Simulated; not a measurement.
**CH$_{2}$BCl···CH$_{4}$: density, localisation and related maps**

The calculation's input:

```
crystal:
  periodic: [false, false, false]
  atoms:
    - {symbol: B, position_ang: [-0.436924, 0.384954, -1.659339]}
    - {symbol: C, position_ang: [0.744951, 0.266881, 1.625589]}
    - {symbol: C, position_ang: [-1.021697, -0.860731, -1.584269]}
    - {symbol: H, position_ang: [1.196591, -0.360726, 0.856978]}
    - {symbol: Cl, position_ang: [0.266589, 1.905480, -1.778338]}
    - {symbol: H, position_ang: [1.223668, 1.245639, 1.624043]}
    - {symbol: H, position_ang: [-0.321125, 0.382558, 1.428760]}
    - {symbol: H, position_ang: [0.881434, -0.203253, 2.599032]}
    - {symbol: H, position_ang: [-0.981763, -1.466907, -0.686593]}
    - {symbol: H, position_ang: [-1.551823, -1.293696, -2.425764]}
basis:
  gaussian: {orbitals: def2-TZVPP}
hamiltonian: {xc: pbe0, dispersion: d4}
output: {orbitals: {seedname: orbitals}}
```

Command:

```sh
dft run in.yaml --threads 4 --pin off --events-out ev --progress --plain --max-ram 9574MiB
```

The product side of a reaction path; geometry: PBE0-D4/def2-TZVP.

The calculation used an electronic-structure code, RKS PBE0-D4/def2-TZVPP.

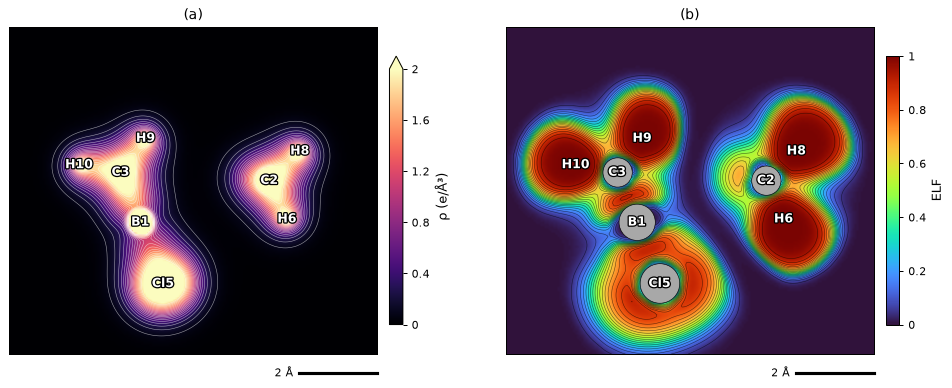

Figure 1. (a) electron density; (b) ELF on the plane of atoms B1, C3 and H9. Grey discs cover the atomic cores in the ELF map.

Read the bonding off the picture.

The plane passes through B, C, Cl and H nuclei. C2···B1 (3.49 Å): the density falls to about 0.02 e/Å³ on the way; the ELF dips to about 0 between them: a non-bonded, intermolecular contact. C–B (1.38 Å): the density is about 1.9 e/Å³ at the midpoint; the ELF peaks at about 0.90 between the atoms; localised, covalent bonding. B–Cl (1.68 Å): ρ is about 1.5 e/Å³ halfway; the ELF peaks at about 0.90 between the atoms; a short, strongly polar bond. C–H (1.08 Å): ρ is about 2 e/Å³ halfway; the ELF climbs to about 1 towards the hydrogen, as it does in any bond to H: a covalent bond by its length. The ELF also peaks beside Cl5, away from the bonds: lone-pair regions.

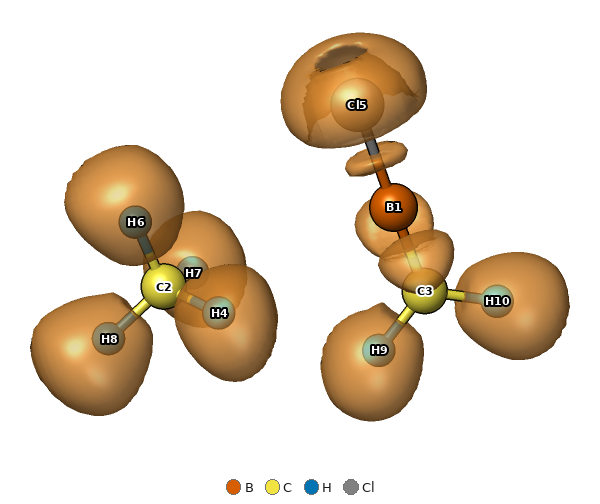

Figure 2. Isosurface of the ELF at 0.85 (orange), seen at a tilt. Only the valence region is drawn (cores and ρ < 0.01 e/Å³ removed).

Where are the electrons localised?

The ELF exceeds this value in one region between bonded B–C atoms (shared pairs), one region between bonded B–Cl atoms (shared pairs), six regions around hydrogen nuclei and one ring or bowl of non-bonding electrons around Cl.

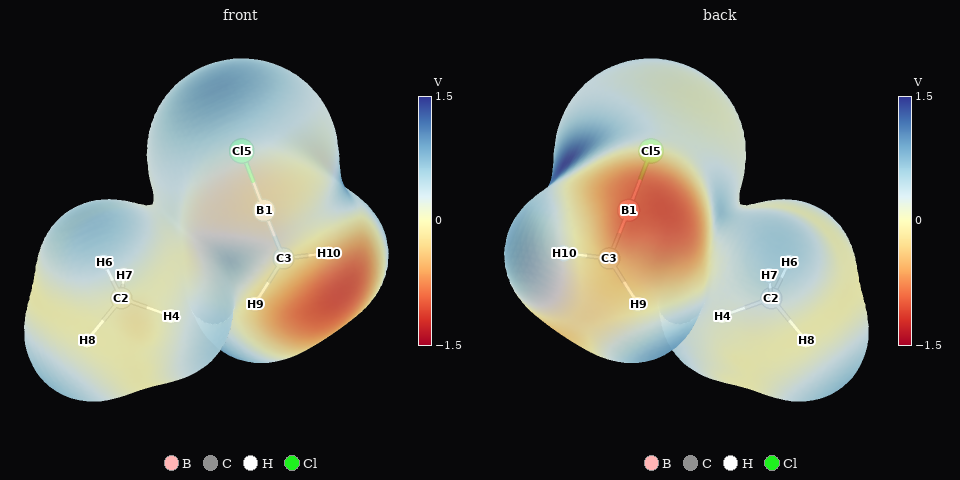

Figure 3. The electrostatic potential painted on the density surface at 0.002 e/bohr³, seen from the front and from behind; red is negative and blue positive.

Which sites attract a positive test charge, and which a negative one?

A positive charge is drawn to the negative regions and a negative charge to the positive ones. The most negative region (about −1.1 V, or −25 kcal/mol for a unit charge) lies over the π face of C3, the most positive (about +1.3 V, or +30 kcal/mol for a unit charge) over B1. Cl5 shows a σ-hole: about +1.0 V, or +23 kcal/mol for a unit charge at the tip opposite its bond, against about +0.2 V on its flanks.

The PBE0-D4/def2-TZVPP run behind this (10 atoms in its input) took 1.9 s of wall time on 4 threads of Arm Neoverse V1. The host was shared with other jobs. The program was a development build.
